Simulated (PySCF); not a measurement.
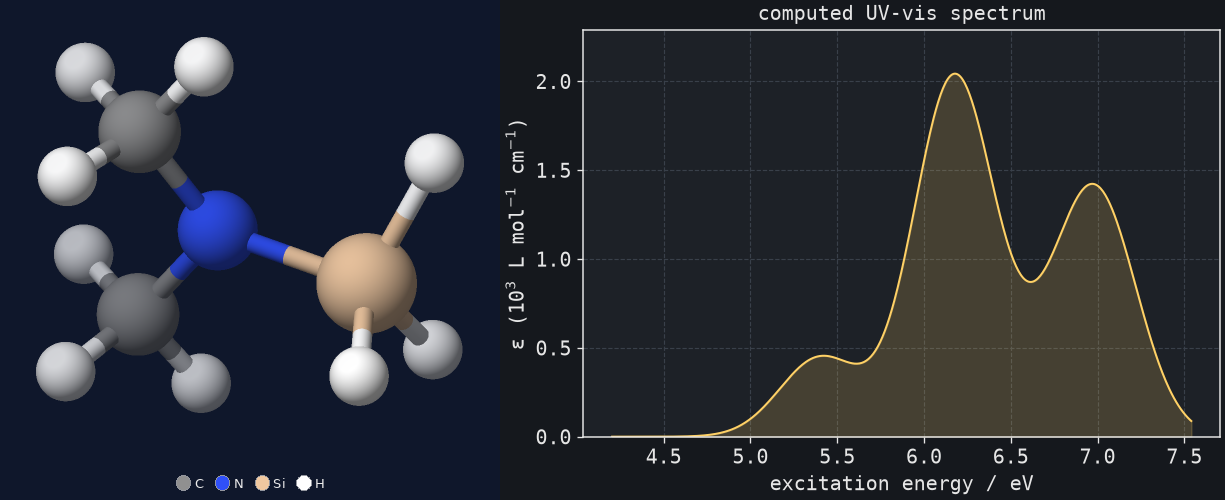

Computed absorption of C₂H₉NSi, SMILES CN(C)[SiH3]. Vertical TDDFT excitations, PBE0/def2-SVPD with PySCF, at a GFN2-xTB geometry (no frequency check), gas phase. Only the first 6 singlet excitations are included; each is broadened by a Gaussian of 1/e half-width 0.33 eV.

> Where is the maximum of the broadened curve, and how high is it?

At about 6.2 eV (201 nm), with ε near 2000 L mol⁻¹ cm⁻¹.

> Which of the computed transitions is the brightest, and what character does the calculation give it?

S2 at 6.17 eV (201 nm), f = 0.041, mainly HOMO → LUMO+1 (95 %).

> List the transitions behind the spectrum.

```csv
state,E (eV),λ (nm),f,main character
S1,5.40,229,0.009,HOMO → LUMO (98 %)
S2,6.17,201,0.041,HOMO → LUMO+1 (95 %)
S3,6.42,193,0.001,HOMO → LUMO+2 (96 %)
S4,6.79,183,0.005,HOMO → LUMO+3 (97 %)
S5,7.00,177,0.025,HOMO → LUMO+5 (98 %)
S6,7.04,176,0.000,HOMO → LUMO+4 (97 %)
```

Caveats: states above the negative HOMO energy depend on the basis; the tight-binding geometry is rougher than a DFT one and adds to the error; core orbitals are frozen in the response.

Timing: the TDDFT PBE0/def2-SVPD run behind this (13 atoms in its input) needed 18 s on one thread of Arm Neoverse N1, with a peak memory of 0.67 GiB. The host was shared, so the time is rough.
